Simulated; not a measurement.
# Simulated STM of V(100)-(2x1)-Bi surface alloy, part 3 of 3

Wanted: filled- and empty-state images of V(100)-(2x1)-Bi surface alloy.

Plane-wave DFT, PBEsol, built-in PAW (the session's first sound run).

So far, work function, upper face (eV): step 2 (relaxing the slab) 3.69; step 3 (images and spectra) 3.68.

### 4. Another functional: hamiltonian.xc = "r2scan"

This step: plane-wave DFT, r2SCAN, built-in PAW; Tersoff-Hamann images, but for the change named below.

The geometry is kept and the functional is r2SCAN; other changes against the main runs: but for the change named below files and cutoff 420 → 500.

input.yaml

```yaml
crystal:
  lattice:
    - [6.04, 0.0, 0.0]
    - [0.0, 3.02, 0.0]
    - [0.0, 0.0, 23.34]
  atoms:
    - { symbol: V, position: [0.0, 0.0, 0.3641816624] }
    - { symbol: V, position: [0.5, 0.0, 0.3641816624] }
    - { symbol: V, position: [0.25, 0.5, 0.4288774636] }
    - { symbol: V, position: [0.75, 0.5, 0.4288774636] }
    - { symbol: V, position: [0.0, 0.0, 0.4861365956] }
    - { symbol: V, position: [0.5, 0.0, 0.4903000413] }
    - { symbol: V, position: [0.2366854773, 0.5, 0.5519677175] }
    - { symbol: V, position: [0.7633145227, 0.5, 0.5519677175] }
    - { symbol: V, position: [0.0, 0.0, 0.604042701] }
    - { symbol: Bi, position: [0.5, 0.0, 0.6334761409] }
kpoints:
  mp_grid: { grid: [10, 20, 1] }
hamiltonian:
  xc: r2scan
scf:
  occupations: { method: fermi_dirac, width: 0.05 }
  convergence: { dr2_threshold: 1.0e-09 }
  n_extra_bands: 22
efield:
  axis: 3
  dipole_correction: true
  ramp_position: 0.97
  ramp_width: 0.06
output:
  band_densities: [{ e_range: [-0.5, 0] }, { e_range: [0, 0.5] }]
  write_potential: true
  write_density: true
  volumetric_format: npy
```

On the command line:

```bash
$ dft run input.yaml --threads 4 --pin off --max-ram 6144MiB --backend cpu --events-out ev --progress --plain --runs-dir out
```

Numbers of over 12 decimals in the logs are rounded to 6 here.

Output:

```text
[...]
Crystal: 10 atoms, lattice volume = 425.740 Å³
Basis set: ecut = 500 eV, 10841 PW (Γ), exchange–correlation on 180×96×720 points (64 copies of the dense FFT grid, shifted against one another)
Bands: 88, of which v1, the nominal top of the filled ones, is band 66 counted from 1 (65 counted from 0)
Symmetry: 4 space group operations
[...]
k-points: 66 of 200
[...]
SCF iter   1: F=—  HF=-38659.950490 eV  |F-HF|=—  |Δ(HF+E_count)|=         —  Δρ=1.65e-2  dr2=6.39e0  dr2_τ=2.21e-1  ethr=1.77e-3  p=0.042 e·Å  D=1.80e-2 V/Å  ΔV_dip=-0.42 eV  dr2_dipole=2.30e0  V_vac-E_F(+/−)=3.33/3.75 eV  ⟨swp⟩=8.6  Hψ=25319  notcnv=0  defer=88
[...]
SCF iter  14: F=-38660.082916 eV  HF=-38660.082916 eV  |F-HF|=2.98e-10  |Δ(HF+E_count)|=   1.94e-9  Δρ=2.39e-7  dr2=5.44e-10  dr2_τ=1.04e-11  ethr=1.00e-12  p=0.027 e·Å  D=1.13e-2 V/Å  ΔV_dip=-0.26 eV  dr2_dipole=5.82e-11  V_vac-E_F(+/−)=3.61/3.87 eV  ⟨swp⟩=12.5  Hψ=20500  notcnv=0
SCF 1 converged in 14 iterations: F = -38660.082916 eV  dr2 = 5.44e-10
[...]
SCF converged after 14 iterations
Free energy (F): -38660.082916 eV
[...]
Internal energy: -38660.005005 eV  (E = F + TS)
E sigma→0 (E₀):  -38660.043961 eV
Entropy (-TS):   -0.077911 eV (-7.791 meV/atom)
Fermi energy:    3.331977 eV
Dipole field:    D = 0.011300 V/Å  (p = 0.026588 e·Å, saw-weighted, corrected)
Work function:   Φ+ = 3.6078 eV   Φ− = 3.8716 eV
[...]
--- Band table (eV; the first three rows and the last of 66) ---
  k-point 0: bands = [... 62 lower, 3.3289, 3.3957, 3.6041, 3.6057, 3.6188, 3.6653, 3.7231, 3.8688, ... 18 higher]
  k-point 1: bands = [... 62 lower, 3.3036, 3.4433, 3.4912, 3.5907, 3.6266, 3.6716, 3.7440, 3.8545, ... 18 higher]
  k-point 2: bands = [... 62 lower, 3.2357, 3.2645, 3.4360, 3.5769, 3.6360, 3.7584, 3.7677, 3.8101, ... 18 higher]
  k-point 65: bands = [... 62 lower, 2.4820, 2.5969, 2.7847, 2.8792, 3.0200, 3.5720, 3.6195, 3.7058, ... 18 higher]
--- Band densities, each state counted as filled ---
  window                                       electrons  max residual (eV)  cut levels
  e_range: [-0.5, 0]                            5.880000             4.2e-6           0
  e_range: [0, 0.5]                             7.010000             1.4e-4           0
```

The job ended after 2.2 min (4 threads of Intel Xeon Platinum 8375C at 2.90GHz (Ice Lake), shared host; peak memory 4.1 GiB; 8.6 min of CPU time).

Numbers from this step:

```yaml
energy_at_zero_smearing: -38660.0440 eV
work_function_upper_face: 3.608 eV
work_function_lower_face: 3.872 eV
dipole_along_the_normal: 0.02659 e·Å
decay_constant_at_minus_0p5_v: 1.179 Å⁻¹
decay_constant_at_plus_0p5_v: 1.063 Å⁻¹
step_between_the_vacuum_levels: -0.2637 eV
```

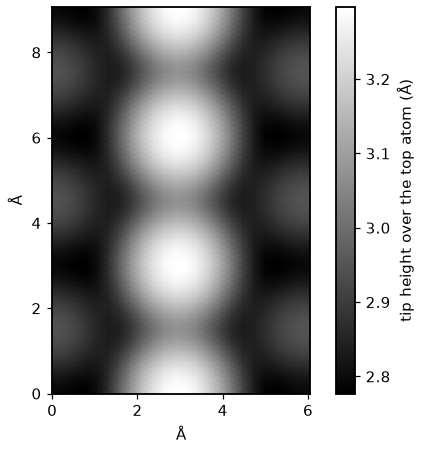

Tip height over the top atom over a1 and a2. Constant current at the density 4.735e-05 e/Å^3, sample bias -0.5 V. The cell is repeated, with its origin at the lower left corner.

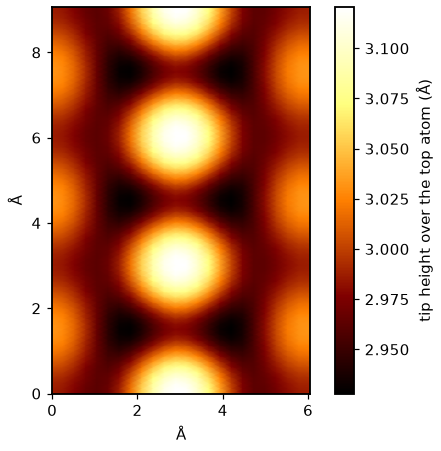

Tip height over the top atom over a1 and a2. Constant current at the density 9.781e-05 e/Å^3, sample bias +0.5 V. The cell is repeated, with its origin at the lower left corner.

The work function comes to 3.61 eV, -0.07 eV from the first level.

### 5. Another functional: hamiltonian.xc = "rpbe"

This step: plane-wave DFT, RPBE, built-in PAW; Tersoff-Hamann images, but for the change named below.

The geometry is kept and the functional is RPBE; other changes against the main runs: but for the change named below files.

input.yaml, as its differences from that of step 4:

```diff
@@ -19,3 +19,3 @@
 hamiltonian:
-  xc: r2scan
+  xc: rpbe
 scf:
```

Output:

```text
[...]
Crystal: 10 atoms, lattice volume = 425.740 Å³
Basis set: ecut = 420 eV, 8285 PW (Γ)
Bands: 88, of which v1, the nominal top of the filled ones, is band 66 counted from 1 (65 counted from 0)
Symmetry: 4 space group operations
[...]
k-points: 66 of 200
[...]
SCF iter   1: F=—  HF=-38659.607284 eV  |F-HF|=—  |Δ(HF+E_count)|=         —  Δρ=1.06e-2  dr2=4.10e0  ethr=1.77e-3  p=0.042 e·Å  D=1.80e-2 V/Å  ΔV_dip=-0.42 eV  dr2_dipole=1.52e0  V_vac-E_F(+/−)=3.31/3.74 eV  ⟨swp⟩=8.8  Hψ=24832  notcnv=0  defer=74
[...]
SCF iter  13: F=-38659.532798 eV  HF=-38659.532798 eV  |F-HF|=4.37e-10  |Δ(HF+E_count)|=  1.75e-10  Δρ=1.99e-7  dr2=2.82e-10  ethr=1.00e-12  p=0.027 e·Å  D=1.13e-2 V/Å  ΔV_dip=-0.26 eV  dr2_dipole=2.41e-11  V_vac-E_F(+/−)=3.44/3.71 eV  ⟨swp⟩=12.1  Hψ=18216  notcnv=0
SCF 1 converged in 13 iterations: F = -38659.532798 eV  dr2 = 2.82e-10
[...]
SCF converged after 13 iterations
Free energy (F): -38659.532798 eV
[...]
Internal energy: -38659.442898 eV  (E = F + TS)
E sigma→0 (E₀):  -38659.487848 eV
Entropy (-TS):   -0.089899 eV (-8.990 meV/atom)
Fermi energy:    3.490299 eV
Dipole field:    D = 0.011335 V/Å  (p = 0.026668 e·Å, saw-weighted, corrected)
Work function:   Φ+ = 3.4435 eV   Φ− = 3.7081 eV
[...]
--- Band table (eV; the first three rows and the last of 66) ---
  k-point 0: bands = [... 62 lower, 3.4972, 3.5519, 3.7248, 3.7326, 3.7434, 3.7920, 3.8510, 3.9726, ... 18 higher]
  k-point 1: bands = [... 62 lower, 3.4699, 3.5858, 3.6344, 3.7205, 3.7519, 3.7957, 3.8657, 3.9626, ... 18 higher]
  k-point 2: bands = [... 62 lower, 3.3977, 3.4088, 3.5855, 3.7048, 3.7696, 3.8774, 3.9017, 3.9267, ... 18 higher]
  k-point 65: bands = [... 62 lower, 2.6925, 2.8341, 3.0086, 3.0826, 3.2625, 3.7487, 3.7658, 3.8169, ... 18 higher]
--- Band densities, each state counted as filled ---
  window                                       electrons  max residual (eV)  cut levels
  e_range: [-0.5, 0]                            6.510000             4.8e-6           0
  e_range: [0, 0.5]                             7.750000             6.6e-5           0
```

Elapsed: 69 s, on 4 threads; peak memory 2.9 GiB; 4.6 min of CPU time.

This step gave:

```
energy at zero smearing        : -38659.4878 eV
work function, upper face      : 3.444 eV
work function, lower face      : 3.708 eV
dipole along the normal        : 0.02667 e·Å
decay constant at -0.5 V       : 1.108 Å⁻¹
decay constant at +0.5 V       : 0.9976 Å⁻¹
step between the vacuum levels : -0.2645 eV
```

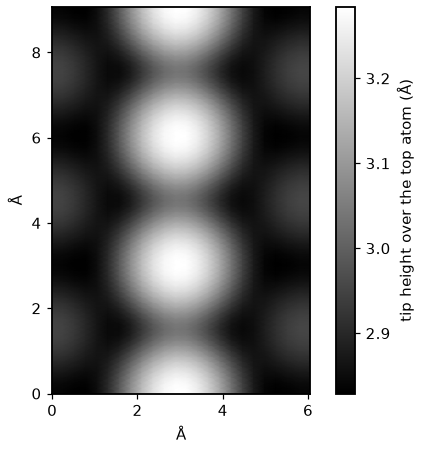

Tip height over the top atom over a1 and a2. Constant current at the density 6.401e-05 e/Å^3, sample bias -0.5 V. The cell is repeated, with its origin at the lower left corner.

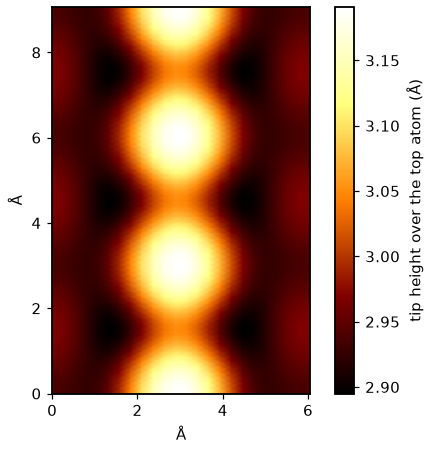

Tip height over the top atom over a1 and a2. Constant current at the density 1.297e-04 e/Å^3, sample bias +0.5 V. The cell is repeated, with its origin at the lower left corner.

The work function comes to 3.44 eV, -0.23 eV from the first level.

### 6. The same run with other settings

This step: plane-wave DFT, PBEsol, built-in PAW; Tersoff-Hamann images.

A run with a changed input: it repeats the earlier run that gave the images with kpoints.mp_grid.grid from [10, 20, 1] to [3, 5, 1]; its output block differs too.

input.yaml, as its differences from that of step 5:

```diff
@@ -17,5 +17,5 @@
 kpoints:
-  mp_grid: { grid: [10, 20, 1] }
+  mp_grid: { grid: [3, 5, 1] }
 hamiltonian:
-  xc: rpbe
+  xc: pbesol
 scf:
```

Output:

```text
[...]
Crystal: 10 atoms, lattice volume = 425.740 Å³
Basis set: ecut = 420 eV, 8285 PW (Γ)
Bands: 88, of which v1, the nominal top of the filled ones, is band 66 counted from 1 (65 counted from 0)
Symmetry: 4 space group operations
[...]
k-points: 6 of 15
[...]
SCF iter   1: F=—  HF=-38204.881422 eV  |F-HF|=—  |Δ(HF+E_count)|=         —  Δρ=1.20e-2  dr2=4.77e0  ethr=1.77e-3  p=0.042 e·Å  D=1.80e-2 V/Å  ΔV_dip=-0.42 eV  dr2_dipole=1.74e0  V_vac-E_F(+/−)=3.47/3.89 eV  ⟨swp⟩=8.8  Hψ=2268  notcnv=0  defer=6
[...]
SCF iter  14: F=-38204.778263 eV  HF=-38204.778263 eV  |F-HF|=3.86e-10  |Δ(HF+E_count)|=   2.14e-9  Δρ=3.53e-7  dr2=8.06e-10  ethr=1.00e-12  p=0.030 e·Å  D=1.26e-2 V/Å  ΔV_dip=-0.29 eV  dr2_dipole=2.00e-12  V_vac-E_F(+/−)=3.63/3.93 eV  ⟨swp⟩=10.8  Hψ=1752  notcnv=0
SCF 1 converged in 14 iterations: F = -38204.778263 eV  dr2 = 8.06e-10
[...]
SCF converged after 14 iterations
Free energy (F): -38204.778263 eV
[...]
Internal energy: -38204.699696 eV  (E = F + TS)
E sigma→0 (E₀):  -38204.738980 eV
Entropy (-TS):   -0.078566 eV (-7.857 meV/atom)
Fermi energy:    3.276902 eV
Dipole field:    D = 0.012618 V/Å  (p = 0.029687 e·Å, saw-weighted, corrected)
Work function:   Φ+ = 3.6329 eV   Φ− = 3.9274 eV
[...]
--- Band table (eV; the first three rows and the last of 6) ---
  k-point 0: bands = [... 62 lower, 3.2685, 3.3292, 3.5055, 3.5147, 3.5238, 3.5680, 3.6300, 3.7278, ... 18 higher]
  k-point 1: bands = [... 62 lower, 2.8642, 2.9894, 3.0123, 3.2704, 3.3671, 3.5229, 3.6133, 3.8260, ... 18 higher]
  k-point 2: bands = [... 62 lower, 2.8223, 2.8506, 2.9839, 3.0283, 3.3464, 3.5746, 3.6263, 3.9584, ... 18 higher]
  k-point 5: bands = [... 62 lower, 2.4974, 2.6109, 2.7610, 2.9147, 2.9815, 3.4016, 3.5648, 3.7028, ... 18 higher]
--- Band densities, each state counted as filled ---
  window                                       electrons  max residual (eV)  cut levels
  e_range: [-0.5, 0]                            6.666667             3.6e-6           0
  e_range: [0, 0.5]                             8.133333             1.4e-5           0
```

Run time: 7.6 s. Hardware: 4 threads; peak memory 1.2 GiB.

```
                                    quantity  this run  earlier run  difference
              work function, upper face (eV)     3.633        3.678      -0.045
              work function, lower face (eV)     3.927        3.926      0.0018
               dipole along the normal (e·Å)   0.02969      0.02494      0.0048
              decay constant at -0.5 V (Å⁻¹)     1.122        1.160      -0.037
corrugation at -0.5 V, setpoint from 3 Å (Å)    0.5228       0.4295       0.093
              decay constant at +0.5 V (Å⁻¹)     1.068        1.051       0.016
corrugation at +0.5 V, setpoint from 3 Å (Å)    0.2963       0.2797       0.017
```

What moves beyond 0.01 in its unit (for the dipole 0.5 % and 5e-5 e·Å, for corrugations under 0.1 Å a tenth of their size): dipole along the normal (+0.00475 e·Å), corrugation at -0.5 V, setpoint from 3 Å (+0.0933 Å), work function, upper face (-0.0454 eV), decay constant at -0.5 V (-0.0375 Å⁻¹) and corrugation at +0.5 V, setpoint from 3 Å (+0.0166 Å), among others.

The change shows in the results, which are not taken further.

### 7. The same run with other settings

An input spoilt on purpose, to show how the run answers: it repeats the earlier run that gave the images with efield.amplitude to 1.5, and scf.max_iter set to 100; its output block differs too.

input.yaml, as its differences from that of step 6:

```diff
@@ -17,3 +17,3 @@
 kpoints:
-  mp_grid: { grid: [3, 5, 1] }
+  mp_grid: { grid: [10, 20, 1] }
 hamiltonian:
@@ -24,2 +24,3 @@
   n_extra_bands: 22
+  max_iter: 100
 efield:
@@ -29,2 +30,3 @@
   ramp_width: 0.06
+  amplitude: 1.5
 output:
```

Output:

```text
[...]
Crystal: 10 atoms, lattice volume = 425.740 Å³
Basis set: ecut = 420 eV, 8285 PW (Γ)
Bands: 88, of which v1, the nominal top of the filled ones, is band 66 counted from 1 (65 counted from 0)
Symmetry: 4 space group operations
[...]
k-points: 66 of 200
[...]
SCF iter   1: F=—  HF=-38225.975449 eV  |F-HF|=—  |Δ(HF+E_count)|=         —  Δρ=9.72e-2  dr2=3.06e2  ethr=3.10e-3  p=1.763 e·Å  D=7.49e-1 V/Å  ΔV_dip=-17.49 eV  dr2_dipole=1.97e1  V_vac-E_F(+/−)=17.96/7.79 eV  ⟨swp⟩=10.2  Hψ=33686  notcnv=0  defer=32
[...]
SCF iter  19: F=-38205.961361 eV  HF=-38205.961361 eV  |F-HF|=6.48e-10  |Δ(HF+E_count)|=  7.06e-10  Δρ=1.21e-7  dr2=7.18e-11  ethr=1.00e-12  p=1.568 e·Å  D=6.66e-1 V/Å  ΔV_dip=-15.55 eV  dr2_dipole=2.55e-12  V_vac-E_F(+/−)=12.71/0.97 eV  ⟨swp⟩=22.2  Hψ=32508  notcnv=0
WARN: efield: at this solve's end the planar-averaged density reaches 5.11e-4 e/Å³ inside the ramp window [0.9272, 0.1659] (bound 1e-5 e/Å³); the window's nearer edge stands 4.63 Å from this solve's nearest atom along the axis. Its free energy, forces, stress, dipole, levels and responses can be off, and this figure does not tell by how much. The cell may have no vacuum along `efield.axis`. A short vacuum, a low `basis.ecutwfc` or `basis.ecutrho_ratio` and negative occupations (`scf.occupations.method`) can put density there. See the manual's quickstart, § The vacuum guard
SCF 1 converged in 19 iterations: F = -38205.961361 eV  dr2 = 7.18e-11
[...]
SCF converged after 19 iterations
Free energy (F): -38205.961361 eV
[...]
Internal energy: -38205.875989 eV  (E = F + TS)
E sigma→0 (E₀):  -38205.918675 eV
Entropy (-TS):   -0.085372 eV (-8.537 meV/atom)
Fermi energy:    2.599809 eV
Dipole field:    D = 0.666260 V/Å  (p = 1.567570 e·Å, saw-weighted, corrected)
Work function:   not extracted (applied field tilts the vacuum); planar V_es + V_field profile in the machine report
[...]
Vacuum region:   at the solve's end the planar-averaged density reaches 5.11e-4 e/Å³ inside the ramp window [0.9272, 0.1659] (bound 1e-5 e/Å³)
[...]
--- Band table (eV; the first three rows and the last of 66) ---
  k-point 0: bands = [... 62 lower, 2.3183, 2.6653, 2.8315, 2.8445, 2.8557, 2.9053, 2.9669, 3.1403, ... 18 higher]
  k-point 1: bands = [... 62 lower, 2.2867, 2.6962, 2.7466, 2.8317, 2.8627, 2.8881, 2.9769, 3.1264, ... 18 higher]
  k-point 2: bands = [... 62 lower, 2.3606, 2.5191, 2.6982, 2.7974, 2.8778, 2.9460, 3.0142, 3.0592, ... 18 higher]
  k-point 65: bands = [... 62 lower, 1.8199, 1.9619, 2.1312, 2.1990, 2.3922, 2.8642, 2.9270, 2.9418, ... 18 higher]
--- Band densities, each state counted as filled ---
  window                                       electrons  max residual (eV)  cut levels
  e_range: [-0.5, 0]                            6.280000             4.5e-6           0
  e_range: [0, 0.5]                             8.130000             3.5e-4           0
```

The job ended after 2.2 min (4 threads; peak memory 2.9 GiB).

```
                                    quantity  this run  earlier run  difference
               dipole along the normal (e·Å)     1.568      0.02494         1.5
              decay constant at -0.5 V (Å⁻¹)     1.627        1.160        0.47
corrugation at -0.5 V, setpoint from 3 Å (Å)    0.5554       0.4295        0.13
              decay constant at +0.5 V (Å⁻¹)     1.557        1.051        0.51
corrugation at +0.5 V, setpoint from 3 Å (Å)    0.2818       0.2797      0.0022
```

The applied field differs between the two, so the dipoles differ in any case.

Besides the dipole, what moves beyond 0.01 in its unit (for the dipole 0.5 % and 5e-5 e·Å, for corrugations under 0.1 Å a tenth of their size): decay constant at +0.5 V (+0.506 Å⁻¹), decay constant at -0.5 V (+0.467 Å⁻¹) and corrugation at -0.5 V, setpoint from 3 Å (+0.126 Å).

In so strong a field the program warns of density in the ramp of the sawtooth; these numbers are not the system's.

### 8. Outcome

```json
{
  "work function": "3.68 eV",
  "filled states, sample bias -0.1 V, setpoint the mean density at 3 Å": "corrugation 0.24 Å, highest 1.5 Å off the nearest upper atom (V)",
  "filled states, sample bias -0.1 V, setpoint the mean density at 5 Å": "corrugation 0.040 Å, highest over Bi",
  "filled states, sample bias -0.5 V, setpoint the mean density at 3 Å": "corrugation 0.43 Å, highest over Bi",
  "filled states, sample bias -0.5 V, setpoint the mean density at 5 Å": "corrugation 0.28 Å, highest over Bi",
  "filled states, sample bias -1 V, setpoint the mean density at 3 Å": "corrugation 0.42 Å, highest over Bi",
  "filled states, sample bias -1 V, setpoint the mean density at 5 Å": "corrugation 0.24 Å, highest over Bi",
  "empty states, sample bias +0.1 V, setpoint the mean density at 3 Å": "corrugation 0.44 Å, highest 1.5 Å off the nearest upper atom (V)",
  "empty states, sample bias +0.1 V, setpoint the mean density at 5 Å": "corrugation 0.27 Å, highest 0.8 Å off the nearest upper atom (V)",
  "empty states, sample bias +0.5 V, setpoint the mean density at 3 Å": "corrugation 0.28 Å, highest over Bi",
  "empty states, sample bias +0.5 V, setpoint the mean density at 5 Å": "corrugation 0.11 Å, highest over Bi",
  "empty states, sample bias +1 V, setpoint the mean density at 3 Å": "corrugation 0.17 Å, highest over Bi",
  "empty states, sample bias +1 V, setpoint the mean density at 5 Å": "corrugation 0.072 Å, highest over V"
}
```

The bright spots lie over a site between the upper atoms or, by bias and height, over Bi in the filled states and over a site between the upper atoms or, by bias and height, over a point to the side of V or, by bias and height, over Bi or, by bias and height, over V in the empty states, with corrugations from 0.040 to 0.44 Å. Between 3 and 5 Å the density falls as exp(−2κz) with κ from 0.96 to 1.16 Å⁻¹, so the current drops by a factor of 6.8 to 10 per ångström. Windows of 0.1 eV or less hold few states of the mesh, so their images are sensitive to sampling. The Tersoff-Hamann model takes an s-wave tip and leaves out forces between tip and sample. The in-plane cell was held at the value typed in, not relaxed. The main runs have no spin polarisation; a magnetic state could lie lower and would change these results. Spin-orbit coupling is left out, which matters for the bands of elements this heavy.

[Logs are printed without paths, hosts, clocks, repeated set-up lines and the standing remarks that a program may print on its own settings, such as how far it seeks lower states.]

[Hosts, paths, dates, database ids (printed as entryN), source tags and the programs' standing remarks are cut or masked in the printed files.]
